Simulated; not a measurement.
# TmZn: from a guess to a relaxed structure, part 2 of 3

The task: take a trial cell of TmZn to zero force and stress.

DFT PBE, scalar-relativistic, plane waves, PAW; 4f electrons in the core of a trivalent norm-conserving potential. Earlier steps stand in the parts before.

### 3 Coarse relaxation

input.yaml

```yaml
crystal:
  lattice:
    - [3.53396207, 0.0, 0.0]
    - [0.0, 3.53396207, 0.0]
    - [0.0, 0.0, 3.21432966]
  atoms:
    - { symbol: Tm, position: [0.5, 0.5, 0.5] }
    - { symbol: Zn, position: [0.0, 0.0, 0.0] }
basis:
  ecutwfc: 690
kpoints:
  mp_grid: { grid: [6, 6, 6] }
hamiltonian:
  xc: pbe
  pseudopotentials:
    kind: paw
    paw: { Tm: "pseudopotentials/pbe/nc/lanthanide_3plus/Tm.nc.paw" }
scf:
  occupations: { method: gaussian, width: 0.1 }
  lower_state_search: "off"
output:
  forces: true
  stress: true
  eigenvalues: true
relax:
  adjacent_minimum: "off"
  f_tol: 0.04
  max_steps: 70
  cell: { stress_tol: 0.4 }
```

Run with:

```
$ dft run input.yaml --threads 1 --pin off --max-ram 2560MiB --backend cpu --events-out ev --progress --plain --runs-dir out
```

The program printed:

```text
Warning: RAYON_NUM_THREADS=1 ignored (pool sized by the plan → 1); use --threads N
Tm: read from a norm-conserving record beside PAW files; such a site has no one-centre terms, and under a hybrid no exact exchange with its core (scaled_semilocal), whatever hamiltonian.pseudopotentials.frozen_core_exchange says
Engine: dft, x86_64-unknown-linux-gnu
Pseudopotentials: kind: paw
Pseudopotential: Tm, nc, valence charge 11, recommended cutoff 680.284656 eV (normal), <dir>
Pseudopotential: Zn, paw, valence charge 12, recommended cutoff 420 eV (normal), Zn.paw
Functional definition: PBE
  parameter kappa = 0.804
  parameter beta = 0.06672455060314922
  exchange = pbe_x(kappa = kappa, mu = beta*pi^2/3)
  correlation = pbe_c(beta = beta)
Crystal: 2 atoms, lattice volume = 40.143 Å³
Basis set: ecut = 690 eV, 1669 PW (Γ), exchange–correlation on 64×64×60 points (8 copies of the dense FFT grid, shifted against one another)
Bands: 16, of which v1, the nominal top of the filled ones, is band 12 counted from 1 (11 counted from 0)
Symmetry: 16 space group operations
Space group: P4/mmm (ITA 123), of the structure as read, at distance tolerance 3.4e-5 Å
k-points: 40 of 216
Non-local potential: Tm, projectors of the file, l = 0: 2, l = 1: 2, l = 2: 2, l = 3: 1
Non-local potential: Zn, projectors of the file, l = 0: 2, l = 1: 2, l = 2: 3, l = 3: 1
PAW form: soft (Blöchl's): semilocal exchange-correlation on the pseudo side does not see the compensation charge
PAW one-centre angular grid: Zn, 590 points (default); XC on 64 Gauss nodes
Initial density: superposition of atomic densities (chi_scale 0.1, normalization cell, long waves kept (reshape's long-wave potential 0.00 eV rms))
Initial wavefunctions: pseudopotential atomic-orbital guess
Functional: x = pbe(κ = 0.804, μ = 0.2195149727645171), c = pbe(β = 0.06672455060314922)
SCF iter   1: F=—  HF=-4568.293470 eV  |F-HF|=—  |Δ(HF+E_count)|=         —  Δρ=9.48e-2  dr2=3.01e0  ethr=3.10e-3  ⟨swp⟩=5.9  Hψ=3790  notcnv=0
preconditioner: auto → none  [metal: Δε(μ)=0.070 eV  Ē_g=13.255 eV  σ=0.100 eV  W_gap=0.37  n_scr=6 (ndim 8)  ℏωp=26.9 eV  f_vac=0.000  D(μ)=2.39/eV (n_scr^D=26)  sad-step TF]
SCF iter   2: F=—  HF=-4567.766690 eV  |F-HF|=—  |Δ(HF+E_count)|=   5.27e-1  Δρ=3.93e-2  dr2=6.70e-1  ethr=3.10e-3  ⟨swp⟩=2.9  Hψ=1523  notcnv=0  defer=1
SCF iter   3: F=—  HF=-4567.573165 eV  |F-HF|=—  |Δ(HF+E_count)|=   1.94e-1  Δρ=1.35e-2  dr2=5.57e-2  ethr=2.91e-3  ⟨swp⟩=2.7  Hψ=1280  notcnv=0  defer=3
SCF iter   4: F=—  HF=-4567.558273 eV  |F-HF|=—  |Δ(HF+E_count)|=   1.49e-2  Δρ=2.21e-3  dr2=2.64e-3  ethr=2.42e-4  ⟨swp⟩=2.0  Hψ=1407  notcnv=0  defer=4
SCF iter   5: F=—  HF=-4567.557755 eV  |F-HF|=—  |Δ(HF+E_count)|=   5.18e-4  Δρ=4.54e-4  dr2=3.87e-5  ethr=1.15e-5  ⟨swp⟩=2.0  Hψ=919  notcnv=0  defer=4
SCF iter   6: F=—  HF=-4567.557834 eV  |F-HF|=—  |Δ(HF+E_count)|=   7.92e-5  Δρ=2.98e-4  dr2=2.11e-5  ethr=1.68e-7  ⟨swp⟩=2.2  Hψ=1001  notcnv=0  defer=4
SCF iter   7: F=—  HF=-4567.557831 eV  |F-HF|=—  |Δ(HF+E_count)|=   3.09e-6  Δρ=1.28e-4  dr2=3.76e-6  ethr=9.18e-8  ⟨swp⟩=1.8  Hψ=854  notcnv=0  defer=4
SCF iter   8: F=—  HF=-4567.557830 eV  |F-HF|=—  |Δ(HF+E_count)|=   9.05e-7  Δρ=3.42e-5  dr2=2.81e-7  ethr=1.63e-8  ⟨swp⟩=2.0  Hψ=921  notcnv=0  defer=4
SCF iter   9: F=-4567.557830 eV  HF=-4567.557830 eV  |F-HF|=1.45e-10  |Δ(HF+E_count)|=   3.76e-8  Δρ=1.31e-6  dr2=3.29e-10  ethr=4.35e-10  ⟨swp⟩=6.5  Hψ=3179  notcnv=0
SCF 1 converged in 9 iterations: F = -4567.557830 eV  dr2 = 3.29e-10
relax step   1: F+E_penalty+E_count = -4567.55783012 eV  Δ(F+E_penalty+E_count) = +0.000e0 eV  max|allowed force component| = 1.117e-29 eV/Å  Δτ_max = 0.0000 Å  P = +5.507 GPa  Ω = 40.143 Å³  (9 SCF iters, dr2 threshold 1.00e-7 eV, accepted)
Crystal: 2 atoms, lattice volume = 43.387 Å³
Basis set: ecut = 690 eV, 1775 PW (Γ), exchange–correlation on 64×64×60 points (8 copies of the dense FFT grid, shifted against one another)
Initial density: handed on by an earlier stage of this run
Initial wavefunctions: those handed on with the density
iter 1 solved again at ethr=1.78e-4 eV; its pass at ethr=3.10e-3 eV (dr2=4.10e-2 eV) is discarded
SCF iter   1: F=—  HF=-4567.641929 eV  |F-HF|=—  |Δ(HF+E_count)|=         —  Δρ=9.07e-3  dr2=4.05e-2  ethr=1.78e-4  ⟨swp⟩=2.0  Hψ=5056  notcnv=0
preconditioner: auto → none  [metal: Δε(μ)=0.048 eV  Ē_g=14.378 eV  σ=0.100 eV  W_gap=0.27  n_scr=6 (ndim 8)  ℏωp=25.8 eV  f_vac=0.000  D(μ)=1.38/eV (n_scr^D=6)]
SCF iter   2: F=—  HF=-4567.633543 eV  |F-HF|=—  |Δ(HF+E_count)|=   8.39e-3  Δρ=6.18e-3  dr2=1.06e-2  ethr=1.76e-4  ⟨swp⟩=3.1  Hψ=1308  notcnv=0
SCF iter   3: F=—  HF=-4567.628589 eV  |F-HF|=—  |Δ(HF+E_count)|=   4.95e-3  Δρ=1.39e-3  dr2=6.51e-4  ethr=4.62e-5  ⟨swp⟩=2.0  Hψ=1400  notcnv=0
SCF iter   4: F=—  HF=-4567.628461 eV  |F-HF|=—  |Δ(HF+E_count)|=   1.28e-4  Δρ=4.23e-4  dr2=3.96e-5  ethr=2.83e-6  ⟨swp⟩=2.1  Hψ=933  notcnv=0
SCF iter   5: F=—  HF=-4567.628477 eV  |F-HF|=—  |Δ(HF+E_count)|=   1.63e-5  Δρ=1.07e-4  dr2=2.93e-6  ethr=1.72e-7  ⟨swp⟩=2.2  Hψ=1042  notcnv=0
SCF iter   6: F=—  HF=-4567.628480 eV  |F-HF|=—  |Δ(HF+E_count)|=   2.46e-6  Δρ=1.46e-5  dr2=3.77e-8  ethr=8.70e-10  ⟨swp⟩=6.8  Hψ=4155  notcnv=0
SCF iter   7: F=-4567.628480 eV  HF=-4567.628480 eV  |F-HF|=6.31e-9  |Δ(HF+E_count)|=   8.28e-8  Δρ=3.29e-6  dr2=1.88e-9  ethr=1.64e-10  ⟨swp⟩=5.7  Hψ=2795  notcnv=0
SCF 2 converged in 7 iterations: F = -4567.628480 eV  dr2 = 1.88e-9
relax step   2: F+E_penalty+E_count = -4567.62847965 eV  Δ(F+E_penalty+E_count) = -7.065e-2 eV  max|allowed force component| = 1.874e-30 eV/Å  Δτ_max = 0.0000 Å  P = -0.429 GPa  Ω = 43.387 Å³  energy of the carried Pulay correction = -4.881e-3 eV  (7 SCF iters, dr2 threshold 2.00e-7 eV, accepted)
Crystal: 2 atoms, lattice volume = 43.341 Å³
Basis set: ecut = 690 eV, 1807 PW (Γ), exchange–correlation on 64×64×60 points (8 copies of the dense FFT grid, shifted against one another)
iter 1 solved again at ethr=6.97e-6 eV; its pass at ethr=3.10e-3 eV (dr2=1.60e-3 eV) is discarded
SCF iter   1: F=—  HF=-4567.644412 eV  |F-HF|=—  |Δ(HF+E_count)|=         —  Δρ=1.74e-3  dr2=1.68e-3  ethr=6.97e-6  ⟨swp⟩=2.8  Hψ=5474  notcnv=0
preconditioner: auto → none  [metal: Δε(μ)=0.046 eV  Ē_g=14.219 eV  σ=0.100 eV  W_gap=0.25  n_scr=6 (ndim 8)  ℏωp=25.8 eV  f_vac=0.000  D(μ)=1.92/eV (n_scr^D=18)]
SCF iter   2: F=—  HF=-4567.643946 eV  |F-HF|=—  |Δ(HF+E_count)|=   4.66e-4  Δρ=7.39e-4  dr2=1.42e-4  ethr=6.97e-6  ⟨swp⟩=2.0  Hψ=757  notcnv=0
SCF iter   3: F=—  HF=-4567.643971 eV  |F-HF|=—  |Δ(HF+E_count)|=   2.43e-5  Δρ=3.04e-4  dr2=2.27e-5  ethr=6.19e-7  ⟨swp⟩=2.2  Hψ=1031  notcnv=0
SCF iter   4: F=—  HF=-4567.643977 eV  |F-HF|=—  |Δ(HF+E_count)|=   6.21e-6  Δρ=2.37e-4  dr2=1.54e-5  ethr=9.86e-8  ⟨swp⟩=3.1  Hψ=1169  notcnv=0
SCF iter   5: F=—  HF=-4567.643973 eV  |F-HF|=—  |Δ(HF+E_count)|=   3.99e-6  Δρ=9.40e-5  dr2=2.47e-6  ethr=6.71e-8  ⟨swp⟩=2.0  Hψ=840  notcnv=0
SCF iter   6: F=-4567.643972 eV  HF=-4567.643972 eV  |F-HF|=9.69e-8  |Δ(HF+E_count)|=   5.46e-7  Δρ=2.09e-5  dr2=9.64e-8  ethr=8.70e-10  ⟨swp⟩=6.6  Hψ=4045  notcnv=0
SCF 3 converged in 6 iterations: F = -4567.643972 eV  dr2 = 9.64e-8
relax step   3: F+E_penalty+E_count = -4567.64397222 eV  Δ(F+E_penalty+E_count) = -1.549e-2 eV  max|allowed force component| = 5.838e-29 eV/Å  Δτ_max = 0.0000 Å  P = -0.425 GPa  Ω = 43.341 Å³  energy of the carried Pulay correction = -4.826e-3 eV  (6 SCF iters, dr2 threshold 2.00e-7 eV, accepted)
Crystal: 2 atoms, lattice volume = 43.095 Å³
Basis set: ecut = 690 eV, 1791 PW (Γ), exchange–correlation on 64×64×60 points (8 copies of the dense FFT grid, shifted against one another)
iter 1 solved again at ethr=1.19e-6 eV; its pass at ethr=3.10e-3 eV (dr2=2.73e-4 eV) is discarded
SCF iter   1: F=—  HF=-4567.644780 eV  |F-HF|=—  |Δ(HF+E_count)|=         —  Δρ=6.24e-4  dr2=1.72e-4  ethr=1.19e-6  ⟨swp⟩=3.3  Hψ=4585  notcnv=0
preconditioner: auto → none  [metal: Δε(μ)=0.050 eV  Ē_g=14.232 eV  σ=0.100 eV  W_gap=0.27  n_scr=6 (ndim 8)  ℏωp=25.9 eV  f_vac=0.000  D(μ)=1.93/eV (n_scr^D=18)]
SCF iter   2: F=—  HF=-4567.644751 eV  |F-HF|=—  |Δ(HF+E_count)|=   2.91e-5  Δρ=4.15e-4  dr2=4.82e-5  ethr=7.48e-7  ⟨swp⟩=3.2  Hψ=1129  notcnv=0
SCF iter   3: F=—  HF=-4567.644726 eV  |F-HF|=—  |Δ(HF+E_count)|=   2.51e-5  Δρ=8.73e-5  dr2=2.51e-6  ethr=2.09e-7  ⟨swp⟩=2.9  Hψ=1046  notcnv=0
SCF iter   4: F=-4567.644725 eV  HF=-4567.644725 eV  |F-HF|=3.52e-8  |Δ(HF+E_count)|=   6.80e-7  Δρ=2.29e-5  dr2=1.23e-7  ethr=8.70e-10  ⟨swp⟩=6.8  Hψ=4182  notcnv=0
SCF 4 converged in 4 iterations: F = -4567.644725 eV  dr2 = 1.23e-7
relax step   4: F+E_penalty+E_count = -4567.64472512 eV  Δ(F+E_penalty+E_count) = -7.529e-4 eV  max|allowed force component| = 9.390e-29 eV/Å  Δτ_max = 0.0000 Å  P = -0.017 GPa  Ω = 43.095 Å³  energy of the carried Pulay correction = -4.470e-3 eV  (4 SCF iters, dr2 threshold 2.00e-7 eV, accepted)
Initial wavefunctions: pseudopotential atomic-orbital guess (no wavefunctions were taken with the density)
iter 1 solved again at ethr=5.49e-8 eV; its pass at ethr=3.10e-3 eV (dr2=1.26e-5 eV) is discarded
SCF iter   1: F=—  HF=-4567.654696 eV  |F-HF|=—  |Δ(HF+E_count)|=         —  Δρ=6.39e-4  dr2=1.16e-5  ethr=5.49e-8  ⟨swp⟩=3.7  Hψ=5842  notcnv=0
preconditioner: auto → none  [metal: Δε(μ)=0.051 eV  Ē_g=14.243 eV  σ=0.100 eV  W_gap=0.27  n_scr=6 (ndim 8)  ℏωp=25.9 eV  f_vac=0.000  D(μ)=1.94/eV (n_scr^D=18)]
SCF iter   2: F=—  HF=-4567.654731 eV  |F-HF|=—  |Δ(HF+E_count)|=   3.58e-5  Δρ=3.21e-4  dr2=2.90e-6  ethr=5.06e-8  ⟨swp⟩=1.9  Hψ=716  notcnv=0
SCF iter   3: F=—  HF=-4567.654745 eV  |F-HF|=—  |Δ(HF+E_count)|=   1.37e-5  Δρ=1.24e-5  dr2=3.01e-8  ethr=1.26e-8  ⟨swp⟩=2.0  Hψ=1091  notcnv=0
SCF iter   4: F=—  HF=-4567.654745 eV  |F-HF|=—  |Δ(HF+E_count)|=   2.55e-7  Δρ=7.53e-6  dr2=1.57e-8  ethr=1.31e-10  ⟨swp⟩=2.4  Hψ=1182  notcnv=0
SCF iter   5: F=-4567.654745 eV  HF=-4567.654745 eV  |F-HF|=5.21e-10  |Δ(HF+E_count)|=   5.29e-9  Δρ=1.84e-6  dr2=3.07e-10  ethr=5.57e-12  ⟨swp⟩=4.2  Hψ=3067  notcnv=0
SCF 5 converged in 5 iterations: F = -4567.654745 eV  dr2 = 3.07e-10
relax step   5: F+E_penalty+E_count = -4567.65474528 eV  Δ(F+E_penalty+E_count) = -1.002e-2 eV  max|allowed force component| = 9.171e-29 eV/Å  Δτ_max = 0.0000 Å  P = +0.282 GPa  Ω = 43.095 Å³  stress off target by 6.58e-1 GPa  SCF on the basis re-selected at this cell (its energy is not comparable with the rows above)  (5 SCF iters)
basis re-selected at this cell: Δ(F+E_penalty+E_count) = -1.002e-2 eV, ΔP = +0.299 GPa vs the last step (what re-selecting the basis moved, of the pressure what is left beyond the Pulay correction that the steps carried, after the strain that the cell walked since its last selection, with what the two solves' SCF thresholds leave and, on support functions, any second-order correction that the steps lacked; it is no measure of the basis error at this ecutwfc). This SCF's stress stands 6.58e-1 GPa from its target on what of the cell is left free (relax.cell.stress_tol is 4.00e-1 GPa) and its largest allowed force component is 9.17e-29 eV/Å (relax.f_tol is 4.00e-2 eV/Å): not within both, so this SCF does not close the relaxation
Crystal: 2 atoms, lattice volume = 43.227 Å³
iter 1 solved again at ethr=6.24e-7 eV; its pass at ethr=3.10e-3 eV (dr2=1.43e-4 eV) is discarded
SCF iter   1: F=—  HF=-4567.655198 eV  |F-HF|=—  |Δ(HF+E_count)|=         —  Δρ=4.41e-4  dr2=8.51e-5  ethr=6.24e-7  ⟨swp⟩=3.0  Hψ=4550  notcnv=0
preconditioner: auto → none  [metal: Δε(μ)=0.072 eV  Ē_g=14.240 eV  σ=0.100 eV  W_gap=0.37  n_scr=6 (ndim 8)  ℏωp=25.9 eV  f_vac=0.000  D(μ)=1.93/eV (n_scr^D=18)]
SCF iter   2: F=—  HF=-4567.655180 eV  |F-HF|=—  |Δ(HF+E_count)|=   1.73e-5  Δρ=2.49e-4  dr2=1.81e-5  ethr=3.70e-7  ⟨swp⟩=2.0  Hψ=943  notcnv=0
SCF iter   3: F=—  HF=-4567.655173 eV  |F-HF|=—  |Δ(HF+E_count)|=   6.92e-6  Δρ=1.16e-4  dr2=4.14e-6  ethr=7.88e-8  ⟨swp⟩=2.0  Hψ=935  notcnv=0
SCF iter   4: F=—  HF=-4567.655173 eV  |F-HF|=—  |Δ(HF+E_count)|=   6.02e-7  Δρ=3.45e-5  dr2=3.58e-7  ethr=1.80e-8  ⟨swp⟩=2.0  Hψ=834  notcnv=0
SCF iter   5: F=-4567.655173 eV  HF=-4567.655173 eV  |F-HF|=1.09e-8  |Δ(HF+E_count)|=   6.24e-8  Δρ=8.50e-6  dr2=1.56e-8  ethr=8.70e-10  ⟨swp⟩=6.5  Hψ=3152  notcnv=0
SCF 6 converged in 5 iterations: F = -4567.655173 eV  dr2 = 1.56e-8
relax step   6: F+E_penalty+E_count = -4567.65517284 eV  Δ(F+E_penalty+E_count) = -4.276e-4 eV  max|allowed force component| = 5.108e-29 eV/Å  Δτ_max = 0.0000 Å  P = +0.065 GPa  Ω = 43.227 Å³  energy of the carried Pulay correction = -1.938e-4 eV  (5 SCF iters, dr2 threshold 2.00e-7 eV, accepted)
Basis set: ecut = 690 eV, 1791 PW (Γ), exchange–correlation on 64×64×64 points (8 copies of the dense FFT grid, shifted against one another)
iter 1 solved again at ethr=5.36e-9 eV; its pass at ethr=3.10e-3 eV (dr2=1.23e-6 eV) is discarded
SCF iter   1: F=—  HF=-4567.655410 eV  |F-HF|=—  |Δ(HF+E_count)|=         —  Δρ=3.18e-5  dr2=3.88e-8  ethr=5.36e-9  ⟨swp⟩=4.1  Hψ=6088  notcnv=0
preconditioner: auto → none  [metal: Δε(μ)=0.071 eV  Ē_g=14.234 eV  σ=0.100 eV  W_gap=0.37  n_scr=6 (ndim 8)  ℏωp=25.9 eV  f_vac=0.000  D(μ)=1.93/eV (n_scr^D=18)]
SCF iter   2: F=—  HF=-4567.655410 eV  |F-HF|=—  |Δ(HF+E_count)|=   5.19e-7  Δρ=1.60e-5  dr2=1.02e-8  ethr=1.69e-10  ⟨swp⟩=2.1  Hψ=990  notcnv=0
SCF iter   3: F=-4567.655410 eV  HF=-4567.655410 eV  |F-HF|=5.47e-10  |Δ(HF+E_count)|=   1.02e-7  Δρ=1.05e-6  dr2=5.74e-10  ethr=5.57e-12  ⟨swp⟩=5.3  Hψ=3367  notcnv=0
SCF 7 converged in 3 iterations: F = -4567.655410 eV  dr2 = 5.74e-10
relax step   7: F+E_penalty+E_count = -4567.65540960 eV  Δ(F+E_penalty+E_count) = -2.368e-4 eV  max|allowed force component| = 2.012e-29 eV/Å  Δτ_max = 0.0000 Å  P = +0.066 GPa  Ω = 43.227 Å³  stress off target by 1.79e-1 GPa  SCF on the basis re-selected at this cell (its energy is not comparable with the rows above)  (3 SCF iters)
basis re-selected at this cell: Δ(F+E_penalty+E_count) = -2.368e-4 eV, ΔP = +0.002 GPa vs the last step (what re-selecting the basis moved, of the pressure what is left beyond the Pulay correction that the steps carried, after the strain that the cell walked since its last selection, with what the two solves' SCF thresholds leave and, on support functions, any second-order correction that the steps lacked; it is no measure of the basis error at this ecutwfc). The dense FFT grid was sized anew with the basis: this SCF ran on 32×32×32 points, the steps before it on 32×32×30, so part of this shift can come from that change (see relax.cell in the input reference). This SCF's stress stands 1.79e-1 GPa from its target on what of the cell is left free (relax.cell.stress_tol is 4.00e-1 GPa) and its largest allowed force component is 2.01e-29 eV/Å (relax.f_tol is 4.00e-2 eV/Å): within both
SCF converged after 3 iterations
Free energy (F): -4567.655410 eV
Harris-Foulkes:  -4567.655410 eV  (|F-HF|=5.47e-10)
Internal energy: -4567.645780 eV  (E = F + TS)
E sigma→0 (E₀):  -4567.650595 eV
Entropy (-TS):   -0.009629 eV (-4.815 meV/atom)
Fermi energy:    10.989472 eV
--- Per-component energies (eV) ---
  E_band       = -89.692251
  E_kinetic    = 442.811406
  E_local      = -2221.496618  (includes V_loc(G=0)·N_el)
  E_nonlocal   = 590.451774
  E_hartree    = 875.419004
  E_xc         = -455.330587
  E_vxc        = -264.032968  (∫ρ·V_xc dr)
  E_paw        = -1822.696993  (= ΣΔE_a)
  E_vpaw       = -388.264626  (= ΣTr[D̂ρ^β])
  E_aug_tail   = 0.000022  (compensation charges beyond the density's cutoff)
  E_ewald      = -1976.803788
  E_smearing   = -0.009629  (= −TS)
  E_closure    = -0.000000  (closes the sum)
  Σ components = -4567.655410   (vs F -4567.655410, Δ=0.00e0)
--- Forces (eV/Å), atoms counted from 1 ---
  atom   1  Tm     0.00000000    -0.00000000     0.00000000
  atom   2  Zn    -0.00000000     0.00000000     0.00000000
  max |Σ_I F_I| component: 3.55e-29 eV/Å
--- Stress (GPa, compression-positive) ---
        0.009872       0.000000       0.000000
        0.000000       0.009872       0.000000
        0.000000       0.000000       0.178722
  P = ⅓ Tr σ = 0.0662 GPa (0.662 kbar)
--- Band table (eV; the first three rows and the last of 40) ---
  k-point 0: bands = ["-41.7407", "-14.4324", "-14.4324", "-14.4300", "3.2930", "3.7945", "3.7949", "4.0173", "4.0194", "4.0194", "11.0025", "11.0046", "15.8033", "15.8033", "15.8261", "15.8474"]
  k-point 1: bands = ["-41.7376", "-14.5091", "-14.4257", "-14.4257", "3.7176", "3.8148", "3.8633", "4.0100", "4.0100", "4.0238", "10.7352", "11.1112", "14.1226", "14.1226", "14.9303", "15.8614"]
  k-point 2: bands = ["-41.7314", "-14.6635", "-14.4123", "-14.4123", "3.8548", "3.9334", "3.9917", "3.9917", "4.0370", "4.9846", "9.0542", "11.3531", "12.9584", "12.9584", "15.6791", "15.9344"]
  k-point 39: bands = ["-41.7053", "-14.6591", "-14.6518", "-14.6518", "3.9040", "3.9040", "3.9048", "4.1705", "4.1725", "8.9909", "8.9909", "8.9994", "10.6795", "16.1764", "16.1764", "16.1833"]
--- Relaxed structure (5 steps of the walk, 5 accepted, 2 SCFs on fresh bases) ---
  F+E_penalty+E_count = -4567.65540960 eV   max|allowed force component| = 2.012e-29 eV/Å   (the final SCF, on the basis selected at the relaxed cell)
  cell:  # Å, volume = 43.2273 Å³
    - [3.513319570082865, 0.0, 0.0]
    - [0.0, 3.513319570082865, 0.0]
    - [0.0, 0.0, 3.502052589075111]
  atoms:
    - { symbol: Tm, position: [0.49999999999999994, 0.49999999999999994, 0.49999999999999994] }
    - { symbol: Zn, position: [3.033566367479225e-36, 0.0, 0.0] }
```

It took 58 s on 1 thread of Intel Xeon at 2.50GHz (Skylake/Cascade Lake), shared host; peak memory 0.38 GiB.

Relaxation path:

```
step  E - E(step 1) (eV/cell)  largest force component (eV/Å)  pressure (GPa)  volume (Å³)
   1                   0.0000                          0.0000            5.51        40.14
   2                  -0.0707                          0.0000           -0.43        43.39
   3                  -0.0861                          0.0000           -0.42        43.34
   4                  -0.0869                          0.0000           -0.02        43.10
   5                  -0.0969                          0.0000            0.28        43.10
   6                  -0.0973                          0.0000            0.06        43.23
   7                  -0.0976                          0.0000            0.07        43.23
```

Step 1 is the start. Steps 5, 7 each repeat the geometry before them on a plane-wave basis chosen anew, so the energy can jump there without any move.

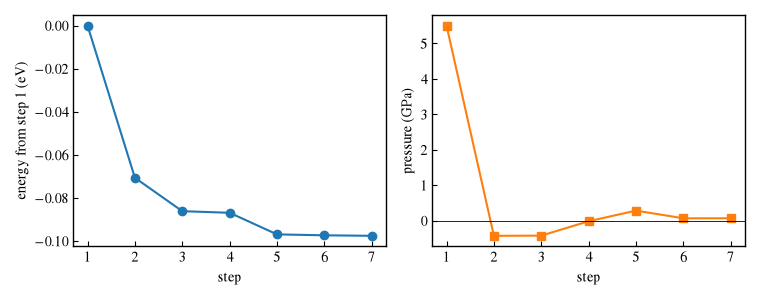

Energy and pressure along the relaxation.

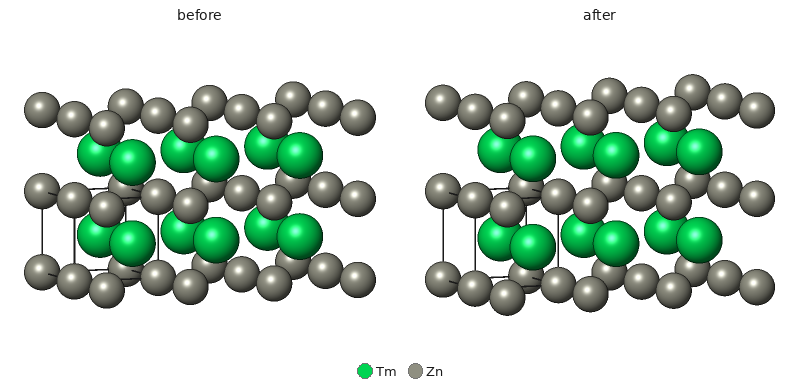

Before and after, at one scale.

|  | before | after | change |
| --- | --- | --- | --- |
| a (Å) | 3.534 | 3.513 | -0.6 % |
| b (Å) | 3.534 | 3.513 | -0.6 % |
| c (Å) | 3.214 | 3.502 | +9.0 % |
| volume (Å³/atom) | 20.07 | 21.61 | +7.7 % |
| shortest distance (Å) | 2.971 | 3.039 | +2.3 % |
| space group (0.01 Å) | P4/mmm | P4/mmm | same |

Forces and stress were held to the start's 16 operations: a distortion of lower symmetry was not tested.

[end of part 2 of 3]
